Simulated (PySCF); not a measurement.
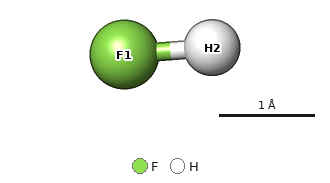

**Figure 1.** The input geometry (ball-and-stick view, seen at a tilt; atoms are numbered from 1 in the order of the input).

Geometry relaxation of HF

The run: geometry relaxation of HF. Method and program: RKS PBE0-D4/def2-TZVP, density fitting (PySCF 2.14.0).

The input
```python
import json, numpy as np
from pyscf import gto, scf, dft, mp, cc
EV, BOHR = 27.211386245988, 0.529177210903
mol = gto.M(atom="""
F 1.091953 -0.690708 -2.122405
H 0.713736 -0.447094 -1.304930
""", basis="def2-tzvp", charge=0, spin=0, max_memory=7225, verbose=0)
def mean_field(mol, dm=None):
    mf = dft.RKS(mol, xc="pbe0").density_fit()
    mf.conv_tol = 1e-9; mf.grids.level = 4
    mf.kernel(dm0=dm)
    if not mf.converged: mf = mf.newton().run(mf.mo_coeff, mf.mo_occ)
    assert mf.converged
    return mf
def d4(mol):
    from pyscf.dispersion.dftd4 import DFTD4Dispersion
    real = gto.M(atom=[(mol.atom_pure_symbol(i), mol.atom_coord(i)) for i in range(2)], unit='B', charge=mol.charge, spin=None, basis='def2-svp', verbose=0)
    r = DFTD4Dispersion(real, xc="pbe0", atm=True).get_dispersion(grad=True); return r["energy"], r["gradient"]
def energy_and_gradient(mol, dm=None):
    mf = mean_field(mol, dm); e, g = d4(mol)
    return mf, (mf.e_tot + e) * EV, (mf.nuc_grad_method().kernel()[:2] + g) * EV / BOHR
out = {}
# rational-function steps on a BFGS-updated Hessian; the first Hessian (eV/A^2) comes from GFN2-xTB
H = np.load("h0.npy"); x = mol.atom_coords(unit="A").ravel(); dm = old = None; trust = 0.2; steps = []
for it in range(90):
    mol.set_geom_(x.reshape(-1, 3), unit="A"); mf, e, g = energy_and_gradient(mol, dm); g = g.ravel(); dm = mf.make_rdm1()
    print(f"relax step {it + 1}: E = {e:.6f} eV, largest force component {abs(g).max():.4f} eV/A", flush=True); steps.append([e, x.reshape(-1, 3).tolist(), (-g).reshape(-1, 3).tolist()])
    if abs(g).max() < 0.008: out['converged'] = True; break
    if old is not None:
        s, z = x - old[0], g - old[1]
        if s @ z > 1e-8: H = H + np.outer(z, z) / (s @ z) - np.outer(H @ s, H @ s) / (s @ H @ s)
        trust = max(0.03, trust / 2) if e > old[2] + 1e-4 else min(0.35, trust * 1.3)
    w, V = np.linalg.eigh(H); w = np.maximum(abs(w), 0.08); f = V.T @ g; M = np.diag(np.append(w, 0.0)); M[-1, :-1] = M[:-1, -1] = f
    dx = V @ (-f / (w - np.linalg.eigvalsh(M)[0])); big = np.linalg.norm(dx.reshape(-1, 3), axis=1).max(); dx *= min(1, trust / big)
    old = (x, g, e); x = x + dx
out.update(energy=e, forces=steps[-1][2], positions=steps[-1][1], steps=steps)
out['s2'] = mf.spin_square()[0]; out['nelec'] = mol.nelec
print(f"Total energy {out['energy']:.6f} eV, <S^2> {out['s2']:.4f}")
json.dump(out, open("out.json", "w"), default=float)
```

Command:
```bash
OMP_NUM_THREADS=4 python run.py
```

What the program printed
```
relax step 1: E = -2731.798845 eV, largest force component 0.6626 eV/A
relax step 2: E = -2731.803714 eV, largest force component 0.1185 eV/A
relax step 3: E = -2731.803862 eV, largest force component 0.0067 eV/A
```

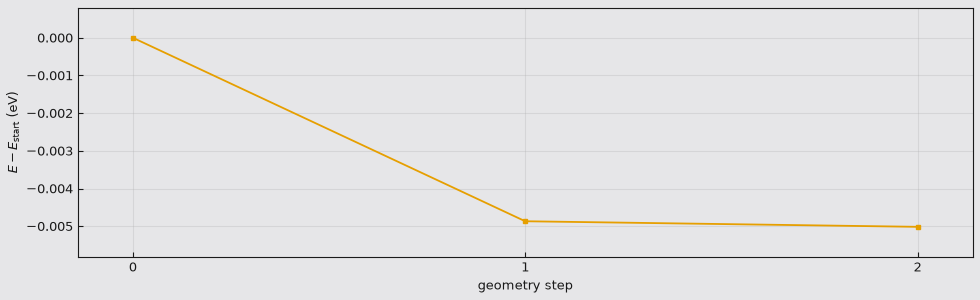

**Figure 2.** Progress of the relaxation, step by step (the first geometry is step 0 here and step 1 in the log). The largest moves after the best rigid fit, 0.006 Å, are those of F1 and H2. Largest moves by element: H 0.006 Å, F 0.006 Å. Among the contacts that change: F1–H2 0.933 → 0.920 Å. After 2 geometry steps the energy has fallen by 0.005 eV. Largest force component: 0.66 eV/Å at the start, 0.0067 eV/Å at the end. (Atoms are counted from 1 in the order of the input.)

```
Total energy -2731.803862 eV, <S^2> 0.0000
```

Trajectory as extended XYZ (Å, eV, eV/Å), 3 frames, from step=1 to step=3
```
2
Properties=species:S:1:pos:R:3:forces:R:3 step=1 energy=-2731.79884
F     1.0920   -0.6907   -2.1224   -0.3065   0.1975   0.6625
H     0.7137   -0.4471   -1.3049    0.3066  -0.1975  -0.6626
2
Properties=species:S:1:pos:R:3:forces:R:3 step=2 energy=-2731.80371
F     1.0896   -0.6878   -2.1163    0.0549  -0.0350  -0.1185
H     0.7172   -0.4493   -1.3121   -0.0548   0.0351   0.1184
2
Properties=species:S:1:pos:R:3:forces:R:3 step=3 energy=-2731.80386
F     1.0914   -0.6853   -2.1180   -0.0030   0.0020   0.0066
H     0.7163   -0.4508   -1.3111    0.0031  -0.0019  -0.0067
```

Summary

```csv
quantity,value
outcome,converged
total energy,−2731.8039 eV
largest force (length of the vector) at the end,0.008 eV/Å
hardware,"4 threads of Arm Neoverse V2, 23 GiB of memory available, shared host"
wall time,1.4 s (CPU time 2.9 s)
peak memory,0.32 GiB
```
